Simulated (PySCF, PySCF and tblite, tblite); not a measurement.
# C₅H₉NS: a path driven as rotation about a bond, and NMR exchange

How fast is rotation about a bond in C₅H₉NS (`CC(=S)/C=C(\C)N`), and when do the exchanging lines merge?

Programs: PySCF 2.14.0 with density-fitted response routines of our own, and tblite 0.8.0. All values are computed, except where a source is named. Atoms count from 0 throughout.

## 1. The starting structure

16 atoms, charge 0, multiplicity 1; geometry from: force field or distance geometry start.

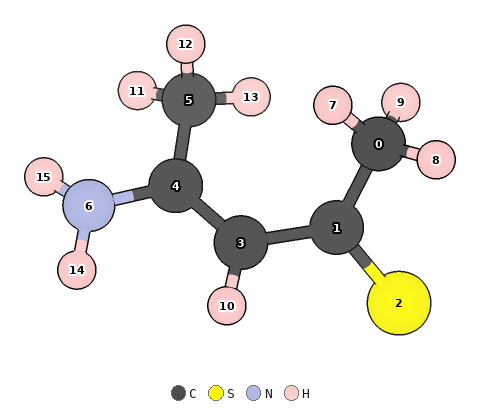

The starting geometry (carbon dark grey, sulfur yellow, nitrogen light blue, hydrogen pink), atoms numbered.

## 2. GFN2-xTB relaxation, start minimum

Job settings and geometry (Å):

```
{"job": {"xc": "GFN2-xTB", "basis": "xTB", "kind": "relax"}, "charge": 0, "multiplicity": 1}
C     -2.135300    -0.127200     0.299600
C     -1.189800    -1.037900    -0.437300
S     -1.597400    -2.661800    -0.649400
C      0.065500    -0.461100    -1.006600
C      0.970200     0.260700    -0.313400
C      0.884200     0.539000     1.159600
N      2.086100     0.789000    -0.960500
H     -1.816100     0.923600     0.238600
H     -3.137400    -0.193900    -0.143600
H     -2.210300    -0.409200     1.360100
H      0.217700    -0.691200    -2.052800
H      1.869700     0.416400     1.630900
H      0.547200     1.568000     1.345700
H      0.221200    -0.144700     1.684500
H      2.325400     0.334600    -1.829500
H      2.891500     0.904800    -0.337400
```

Started as:

```console
$ OMP_NUM_THREADS=1 python ens_run.py task.json out
```

This one command runs the whole study; its stages follow in the order run.

The program printed:

```text
step      E/eV     max force
  0    -582.72798    1.837
  1    -582.81260    0.810
  2    -582.84460    0.654
  3    -582.86553    0.390
  4    -582.87704    0.260
  5    -582.88461    0.262
  6    -582.89318    0.229
  7    -582.89847    0.184
  8    -582.90298    0.190
  9    -582.90812    0.210
 10    -582.91474    0.240
 11    -582.92177    0.244
 12    -582.92789    0.206
 13    -582.93290    0.165
 14    -582.93794    0.177
 15    -582.94444    0.221
 16    -582.95254    0.249
 17    -582.96053    0.249
 18    -582.96679    0.203
 19    -582.97160    0.185
 20    -582.97616    0.168
 21    -582.98093    0.177
 22    -582.98539    0.151
 23    -582.98924    0.152
 24    -582.99310    0.184
 25    -582.99719    0.177
 26    -583.00158    0.203
 27    -583.00545    0.148
 28    -583.00911    0.161
 29    -583.01174    0.133
 30    -583.01515    0.143
 31    -583.01707    0.091
 32    -583.01826    0.073
 33    -583.01951    0.091
 34    -583.02138    0.154
 35    -583.02359    0.158
 36    -583.02587    0.142
 37    -583.02817    0.141
 38    -583.03076    0.194
 39    -583.03369    0.220
 40    -583.03726    0.183
 41    -583.04061    0.146
 42    -583.04347    0.140
 43    -583.04690    0.171
 44    -583.05000    0.163
 45    -583.05228    0.161
 46    -583.05459    0.155
 47    -583.05697    0.137
 48    -583.06222    0.161
 49    -583.06631    0.170
 50    -583.06896    0.124
 51    -583.07045    0.158
 52    -583.07176    0.209
 53    -583.07360    0.089
 54    -583.07490    0.084
 55    -583.07589    0.079
 56    -583.07640    0.062
 57    -583.07730    0.066
 58    -583.07825    0.092
 59    -583.07926    0.092
 60    -583.08003    0.082
 61    -583.08071    0.066
 62    -583.08143    0.080
 63    -583.08233    0.070
 64    -583.08364    0.087
 65    -583.08521    0.101
 66    -583.08637    0.105
 67    -583.08721    0.085
 68    -583.08798    0.069
 69    -583.08881    0.079
 70    -583.08968    0.083
 71    -583.09034    0.071
 72    -583.09075    0.055
 73    -583.09101    0.037
 74    -583.09124    0.039
 75    -583.09144    0.029
 76    -583.09163    0.032
 77    -583.09185    0.028
 78    -583.09212    0.036
 79    -583.09245    0.039
 80    -583.09276    0.038
 81    -583.09302    0.044
 82    -583.09323    0.036
 83    -583.09342    0.031
 84    -583.09359    0.033
 85    -583.09375    0.031
 86    -583.09391    0.037
 87    -583.09409    0.041
 88    -583.09430    0.040
 89    -583.09453    0.040
 90    -583.09477    0.049
 91    -583.09505    0.056
 92    -583.09540    0.072
 93    -583.09579    0.067
 94    -583.09614    0.046
 95    -583.09642    0.040
 96    -583.09662    0.033
 97    -583.09676    0.022
 98    -583.09683    0.029
 99    -583.09690    0.021
100    -583.09700    0.030
101    -583.09713    0.032
102    -583.09725    0.033
103    -583.09737    0.030
104    -583.09748    0.039
105    -583.09763    0.035
106    -583.09778    0.034
107    -583.09792    0.033
108    -583.09795    0.023
109    -583.09799    0.020
110    -583.09803    0.026
111    -583.09808    0.040
112    -583.09814    0.025
113    -583.09821    0.015
114    -583.09826    0.024
115    -583.09833    0.019
116    -583.09839    0.036
117    -583.09845    0.020
118    -583.09849    0.021
119    -583.09853    0.024
120    -583.09857    0.019
121    -583.09860    0.011
122    -583.09861    0.008
123    -583.09862    0.010
124    -583.09863    0.010
125    -583.09864    0.008
126    -583.09865    0.008
127    -583.09866    0.008
128    -583.09866    0.008
129    -583.09866    0.005
130    -583.09867    0.005
131    -583.09867    0.004
132    -583.09867    0.003
```

Gain 0.371 eV; displacement 0.64 Å root mean square.

## 3. Relaxed scan, rotation

Job settings and geometry (Å):

```
{"job": {"xc": "GFN2-xTB", "basis": "xTB", "coordinate": [["t", [5, 4, 3, 1], 0.25], ["t", [5, 4, 3, 10], 0.25], ["t", [6, 4, 3, 1], 0.25], ["t", [6, 4, 3, 10], 0.25]], "kind": "drive"}, "charge": 0, "multiplicity": 1}
C     -2.027944    -0.318841     0.508912
C     -1.304973    -0.792111    -0.711433
S     -2.146123    -1.689544    -1.819556
C      0.058092    -0.518861    -0.969911
C      0.991971     0.171160    -0.251925
C      0.779821     0.841267     1.067801
N      2.241731     0.308061    -0.767337
H     -2.023132     0.768719     0.567491
H     -3.059927    -0.659124     0.467298
H     -1.567939    -0.715633     1.412910
H      0.405544    -0.939738    -1.906709
H      1.696735     1.323006     1.401306
H      0.003171     1.598656     0.995369
H      0.476480     0.118819     1.822079
H      2.482180    -0.178577    -1.613128
H      2.986713     0.691684    -0.214580
```

The program printed:

```text
point  coordinate     E/eV
  0    -74.800     -583.05612
  1    -60.700     -582.92307
  2    -46.600     -582.69197
  3    -32.200     -582.37795
  4    -17.300     -581.99956
  5      1.500     -581.70952
  6     19.300     -582.05340
  7     34.200     -582.44178
  8     48.400     -582.75176
  9     62.500     -582.96467
 10     76.700     -583.07689
 11     91.000     -583.11488
```

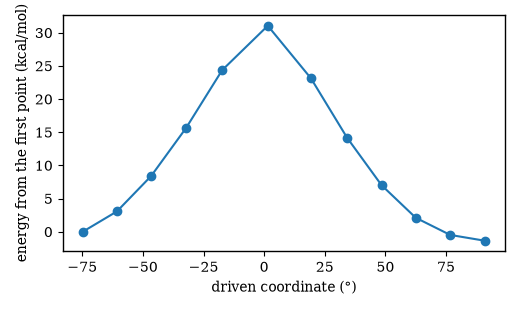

Energy along the scan.

## 4. Nudged elastic band, leg 1

Changed since step 3:

```diff
@@ -1,2 +1,2 @@
-{"job": {"xc": "GFN2-xTB", "basis": "xTB", "coordinate": [["t", [5, 4, 3, 1], 0.25], ["t", [5, 4, 3, 10], 0.25], ["t", [6, 4, 3, 1], 0.25], ["t", [6, 4, 3, 10], 0.25]], "kind": "drive"}, "charge": 0, "multiplicity": 1}
+{"job": {"xc": "GFN2-xTB", "basis": "xTB", "kind": "neb"}, "charge": 0, "multiplicity": 1}
 C     -2.027944    -0.318841     0.508912
```

The program printed:

```text
image   E - E0 / eV
  0       0.0000
  1       0.0694
  2       0.4836
  3       1.4320
  4       0.3724
  5       0.0849
  6      -0.0173
```

The run did not converge, so its numbers are no properties of the molecule.

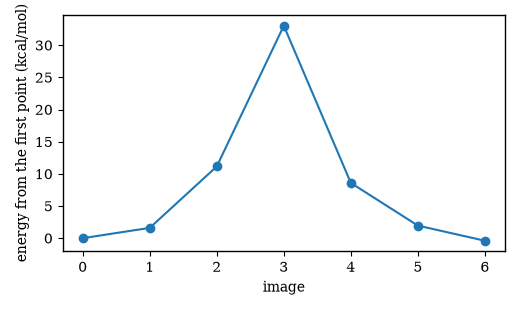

Energy along the band.

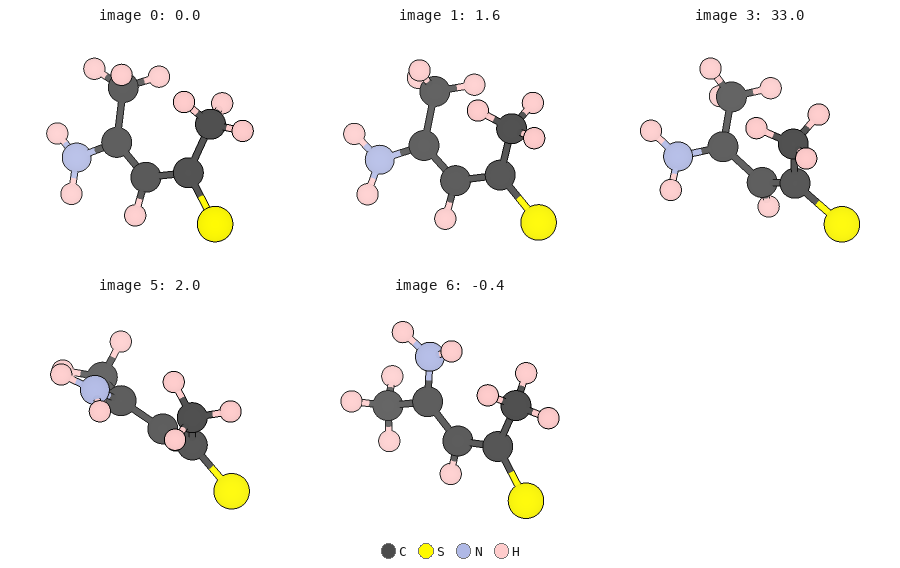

Images along the band, with energies in kcal/mol.

## 5. Saddle search, leg 1

Job settings and geometry (Å):

```
{"job": {"xc": "GFN2-xTB", "basis": "xTB", "kind": "saddle"}, "charge": 0, "multiplicity": 1}
C     -1.968094     0.058262    -0.139524
C     -1.129137    -1.113354    -0.560698
S     -1.958683    -2.497042    -1.044698
C      0.233877    -1.027210    -0.516660
C      0.950948     0.131273    -0.054298
C      1.316767     0.305206     1.375134
N      1.291757     1.086958    -0.917584
H     -1.361207     0.955787    -0.001341
H     -2.739993     0.259254    -0.883092
H     -2.474416    -0.179999     0.798544
H      0.819783    -1.890279    -0.783042
H      2.186331    -0.315084     1.601774
H      1.563663     1.336768     1.621175
H      0.503581    -0.040069     2.011087
H      1.059783     0.971716    -1.893232
H      1.705041     1.957812    -0.613545
```

The program printed:

```text
step      E/eV     max force
  0    -581.70952   0.1318
  1    -581.71226   0.1125
  2    -581.71260   0.1405
  3    -581.71385   0.0406
  4    -581.71415   0.0716
  5    -581.71441   0.0450
  6    -581.71452   0.0369
  7    -581.71459   0.0100
  8    -581.71460   0.0030
lowest wavenumbers (cm-1): -621.1 84.1 91.6 123.2 162.9 260.7
```

Point group C1; 1 imaginary mode, 621i cm⁻¹, carried by H10, C1. Steps downhill from it reached both ends.

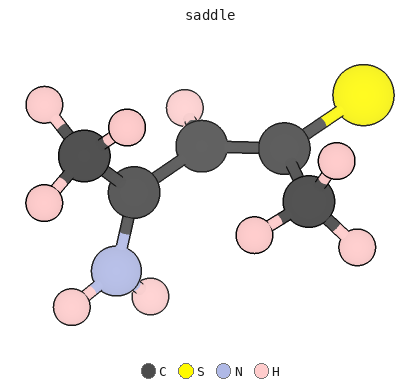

The saddle point.

## 6. Shieldings, start: PBE0/pcSseg-1

Job settings and geometry (Å):

```
{"job": {"kind": "nmr", "xc": "PBE0", "basis": "pcSseg-1", "pop": false}, "charge": 0, "multiplicity": 1}
C     -2.027944    -0.318841     0.508912
C     -1.304973    -0.792111    -0.711433
S     -2.146123    -1.689544    -1.819556
C      0.058092    -0.518861    -0.969911
C      0.991971     0.171160    -0.251925
C      0.779821     0.841267     1.067801
N      2.241731     0.308061    -0.767337
H     -2.023132     0.768719     0.567491
H     -3.059927    -0.659124     0.467298
H     -1.567939    -0.715633     1.412910
H      0.405544    -0.939738    -1.906709
H      1.696735     1.323006     1.401306
H      0.003171     1.598656     0.995369
H      0.476480     0.118819     1.822079
H      2.482180    -0.178577    -1.613128
H      2.986713     0.691684    -0.214580
```

The program printed:

```text
coarse grid: 13696 points
cycle   1  E = -648.2580686901  dE =  9.479e-01  |g| = 4.806e-01  |ddm| = 3.791e+00
cycle   2  E = -648.1323511310  dE =  1.257e-01  |g| = 7.941e-01  |ddm| = 1.988e+00
cycle   3  E = -648.3288521553  dE = -1.965e-01  |g| = 2.131e-01  |ddm| = 1.431e+00
cycle   4  E = -648.3407432241  dE = -1.189e-02  |g| = 4.405e-02  |ddm| = 2.825e-01
cycle   5  E = -648.3412763618  dE = -5.331e-04  |g| = 1.736e-02  |ddm| = 1.009e-01
cycle   6  E = -648.3413537024  dE = -7.734e-05  |g| = 6.479e-03  |ddm| = 2.861e-02
cycle   7  E = -648.3413635930  dE = -9.891e-06  |g| = 2.326e-03  |ddm| = 8.446e-03
final grid: 127128 points
cycle   8  E = -648.3835315379  dE = -3.904e-05  |g| = 1.240e-02  |ddm| = 5.042e-02
cycle   9  E = -648.3834355461  dE =  9.599e-05  |g| = 2.169e-02  |ddm| = 3.873e-02
cycle  10  E = -648.3835693415  dE = -1.338e-04  |g| = 2.874e-03  |ddm| = 3.077e-02
cycle  11  E = -648.3835717625  dE = -2.421e-06  |g| = 3.531e-04  |ddm| = 3.916e-03
cycle  12  E = -648.3835717791  dE = -1.660e-08  |g| = 2.264e-04  |ddm| = 5.011e-04
cycle  13  E = -648.3835717904  dE = -1.139e-08  |g| = 6.516e-05  |ddm| = 3.051e-04
cycle  14  E = -648.3835717916  dE = -1.109e-09  |g| = 2.300e-05  |ddm| = 1.107e-04
cycle  15  E = -648.3835717917  dE = -1.293e-10  |g| = 3.803e-06  |ddm| = 2.276e-05
converged SCF energy = -648.3835717917

GIAO shielding tensors (ppm)
atom      isotropic    diamagn.    paramagn.     s11        s22        s33       span
  0 C      148.359     249.194    -100.835    129.712    139.111    176.255     46.543
  1 C      -48.903     255.523    -304.426   -200.507    -96.562    150.359    350.866
  2 S     -323.261    1056.336   -1379.597  -1180.807   -187.231    398.254   1579.061
  3 C       64.400     253.068    -188.669    -10.255     89.049    114.405    124.661
  4 C       36.657     256.076    -219.419    -50.987     17.432    143.527    194.514
  5 C      163.991     249.340     -85.348    154.195    156.737    181.043     26.848
  6 N      163.929     318.199    -154.270    119.725    144.368    227.695    107.970
  7 H       28.983      30.694      -1.711     24.949     29.882     32.118      7.169
  8 H       28.425      29.162      -0.737     24.091     29.106     32.078      7.987
  9 H       28.994      30.751      -1.757     24.976     29.906     32.100      7.123
 10 H       24.726      33.991      -9.265     20.698     22.431     31.050     10.352
 11 H       30.407      30.017       0.390     26.090     30.034     35.097      9.006
 12 H       28.918      30.518      -1.600     24.719     28.172     33.864      9.145
 13 H       29.024      30.635      -1.611     24.931     28.220     33.920      8.989
 14 H       27.781      32.598      -4.817     21.745     25.922     35.675     13.929
 15 H       28.255      31.337      -3.082     22.475     27.303     34.986     12.511
```

Wall time 17 s (1 thread of INTEL XEON PLATINUM 8581C at 2.10GHz, shared host); peak memory 0.87 GiB.

Key values: HOMO -5.45 eV, LUMO -1.51 eV; dipole 7.13 D.

## 7. Shieldings, saddle of leg 1: PBE0/pcSseg-1

Job settings and geometry (Å):

```
{"job": {"kind": "nmr", "xc": "PBE0", "basis": "pcSseg-1", "pop": false}, "charge": 0, "multiplicity": 1}
C     -1.965816     0.032960    -0.102221
C     -1.119200    -1.125874    -0.543738
S     -1.948184    -2.490716    -1.080850
C      0.243278    -1.033599    -0.503467
C      0.953920     0.135774    -0.055749
C      1.320800     0.335019     1.369277
N      1.271363     1.084738    -0.934408
H     -1.355710     0.882397     0.209071
H     -2.620865     0.340001    -0.916321
H     -2.603091    -0.274810     0.725705
H      0.840843    -1.872106    -0.820677
H      2.100316    -0.378664     1.641719
H      1.680222     1.343254     1.567695
H      0.464315     0.115972     2.004839
H      1.015568     0.960923    -1.902332
H      1.722240     1.944733    -0.658543
```

The program printed:

```text
coarse grid: 13696 points
cycle   1  E = -648.1737756336  dE =  9.883e-01  |g| = 5.521e-01  |ddm| = 3.686e+00
cycle   2  E = -646.3483070814  dE =  1.825e+00  |g| = 2.054e+00  |ddm| = 4.142e+00
cycle   3  E = -648.2447817299  dE = -1.896e+00  |g| = 3.629e-01  |ddm| = 3.827e+00
cycle   4  E = -648.2833033404  dE = -3.852e-02  |g| = 9.486e-02  |ddm| = 5.037e-01
cycle   5  E = -648.2850220401  dE = -1.719e-03  |g| = 6.791e-02  |ddm| = 2.121e-01
cycle   6  E = -648.2861457180  dE = -1.124e-03  |g| = 1.699e-02  |ddm| = 9.721e-02
cycle   7  E = -648.2862026593  dE = -5.694e-05  |g| = 8.683e-03  |ddm| = 2.265e-02
cycle   8  E = -648.2862223086  dE = -1.965e-05  |g| = 3.301e-03  |ddm| = 1.014e-02
cycle   9  E = -648.2862259171  dE = -3.609e-06  |g| = 1.450e-03  |ddm| = 6.680e-03
final grid: 127128 points
cycle  10  E = -648.3273057989  dE = -1.873e-05  |g| = 1.236e-02  |ddm| = 3.999e-02
cycle  11  E = -648.3271689736  dE =  1.368e-04  |g| = 2.382e-02  |ddm| = 5.574e-02
cycle  12  E = -648.3273456014  dE = -1.766e-04  |g| = 3.248e-03  |ddm| = 4.499e-02
cycle  13  E = -648.3273487942  dE = -3.193e-06  |g| = 5.222e-04  |ddm| = 5.141e-03
cycle  14  E = -648.3273488626  dE = -6.843e-08  |g| = 2.051e-04  |ddm| = 9.100e-04
cycle  15  E = -648.3273488723  dE = -9.653e-09  |g| = 6.410e-05  |ddm| = 2.740e-04
cycle  16  E = -648.3273488741  dE = -1.831e-09  |g| = 2.142e-05  |ddm| = 1.715e-04
cycle  17  E = -648.3273488744  dE = -3.114e-10  |g| = 1.053e-05  |ddm| = 7.861e-05
converged SCF energy = -648.3273488744

GIAO shielding tensors (ppm)
atom      isotropic    diamagn.    paramagn.     s11        s22        s33       span
  0 C      157.230     250.949     -93.719    141.569    147.268    182.854     41.285
  1 C       -7.682     254.746    -262.429   -138.356    -11.586    126.895    265.250
  2 S       98.115    1056.156    -958.041   -117.937     98.200    314.082    432.019
  3 C      101.670     254.648    -152.978     50.337    104.620    150.053     99.716
  4 C      -25.092     257.448    -282.540   -121.071    -93.372    139.168    260.239
  5 C      154.150     249.662     -95.512    130.773    147.470    184.208     53.435
  6 N       88.994     322.744    -233.750    -26.385    123.815    169.551    195.935
  7 H       30.363      33.881      -3.518     24.655     31.870     34.563      9.908
  8 H       29.453      29.699      -0.247     26.369     28.468     33.521      7.152
  9 H       29.328      29.738      -0.410     26.566     28.249     33.168      6.602
 10 H       25.018      32.062      -7.044     22.543     25.553     26.958      4.415
 11 H       29.066      27.820       1.247     26.241     26.684     34.274      8.034
 12 H       29.469      29.787      -0.318     24.912     28.340     35.156     10.243
 13 H       28.202      29.771      -1.569     25.085     28.418     31.104      6.019
 14 H       25.548      32.509      -6.961     22.222     24.576     29.846      7.624
 15 H       24.845      31.542      -6.697     20.146     24.836     29.554      9.408
```

It took 19 s on 1 thread of INTEL XEON PLATINUM 8581C at 2.10GHz, shared host; peak memory 0.98 GiB.

In short: HOMO -4.38 eV, LUMO -2.65 eV; dipole 11.76 D.

## 8. Shieldings, end: PBE0/pcSseg-1

Job settings and geometry (Å):

```
{"job": {"kind": "nmr", "xc": "PBE0", "basis": "pcSseg-1", "pop": false}, "charge": 0, "multiplicity": 1}
C     -2.071850    -0.000022    -0.945165
C     -1.236941    -1.125895    -0.413752
S     -1.846457    -2.660197    -0.514128
C      0.038127    -0.938942     0.173149
C      0.786590     0.188061     0.348910
C      2.121843     0.108252     1.026016
N      0.431430     1.445144    -0.014354
H     -2.247677     0.751974    -0.174938
H     -1.590644     0.463999    -1.808674
H     -3.033444    -0.391102    -1.270288
H      0.479551    -1.856770     0.534981
H      2.328625    -0.899623     1.369195
H      2.910921     0.409468     0.336384
H      2.147820     0.781912     1.882096
H     -0.371954     1.603073    -0.592852
H      1.114612     2.178581     0.053151
```

The program printed:

```text
coarse grid: 13696 points
cycle   1  E = -648.2651803854  dE =  9.424e-01  |g| = 4.785e-01  |ddm| = 3.746e+00
cycle   2  E = -648.1478788341  dE =  1.173e-01  |g| = 7.785e-01  |ddm| = 1.854e+00
cycle   3  E = -648.3328808161  dE = -1.850e-01  |g| = 2.108e-01  |ddm| = 1.353e+00
cycle   4  E = -648.3447104611  dE = -1.183e-02  |g| = 4.250e-02  |ddm| = 2.901e-01
cycle   5  E = -648.3451989989  dE = -4.885e-04  |g| = 1.723e-02  |ddm| = 9.793e-02
cycle   6  E = -648.3452743046  dE = -7.531e-05  |g| = 5.726e-03  |ddm| = 2.594e-02
cycle   7  E = -648.3452819177  dE = -7.613e-06  |g| = 2.225e-03  |ddm| = 7.574e-03
final grid: 127128 points
cycle   8  E = -648.3866839741  dE = -2.564e-05  |g| = 1.190e-02  |ddm| = 4.548e-02
cycle   9  E = -648.3865910681  dE =  9.291e-05  |g| = 2.106e-02  |ddm| = 3.801e-02
cycle  10  E = -648.3867188682  dE = -1.278e-04  |g| = 2.825e-03  |ddm| = 3.026e-02
cycle  11  E = -648.3867211826  dE = -2.314e-06  |g| = 3.192e-04  |ddm| = 3.706e-03
cycle  12  E = -648.3867211986  dE = -1.600e-08  |g| = 2.140e-04  |ddm| = 5.532e-04
cycle  13  E = -648.3867212096  dE = -1.103e-08  |g| = 5.201e-05  |ddm| = 2.762e-04
cycle  14  E = -648.3867212104  dE = -7.483e-10  |g| = 1.775e-05  |ddm| = 9.609e-05
converged SCF energy = -648.3867212104

GIAO shielding tensors (ppm)
atom      isotropic    diamagn.    paramagn.     s11        s22        s33       span
  0 C      148.748     250.629    -101.880    128.237    137.849    180.159     51.921
  1 C      -49.235     255.715    -304.950   -199.858    -95.880    148.034    347.892
  2 S     -366.050    1056.237   -1422.287  -1297.592   -205.107    404.550   1702.142
  3 C       65.707     252.792    -187.085    -17.511    100.256    114.377    131.888
  4 C       39.097     254.271    -215.174    -50.002     24.893    142.400    192.403
  5 C      161.161     247.453     -86.293    136.210    155.989    191.283     55.072
  6 N      160.499     323.959    -163.459     91.745    189.028    200.725    108.980
  7 H       28.904      31.142      -2.237     25.037     29.783     31.892      6.856
  8 H       29.054      30.973      -1.919     25.474     29.488     32.199      6.725
  9 H       28.223      29.383      -1.160     23.877     28.808     31.983      8.107
 10 H       25.031      33.641      -8.609     20.604     23.251     31.239     10.635
 11 H       29.896      29.459       0.437     25.354     28.951     35.384     10.030
 12 H       29.623      28.507       1.115     26.103     27.796     34.969      8.867
 13 H       29.662      28.527       1.135     26.005     28.061     34.920      8.915
 14 H       26.774      35.449      -8.675     18.559     27.263     34.501     15.942
 15 H       27.473      32.621      -5.148     22.231     26.895     33.292     11.061
```

Wall time 18 s (1 thread of INTEL XEON PLATINUM 8581C at 2.10GHz, shared host); peak memory 0.79 GiB.

This run: HOMO -5.58 eV, LUMO -1.66 eV; dipole 6.77 D.

(Part 1 of 2 ends here.)

Hardware used for the timed runs behind this: one thread of Intel Xeon Platinum 8581C. The machines were shared with other jobs.
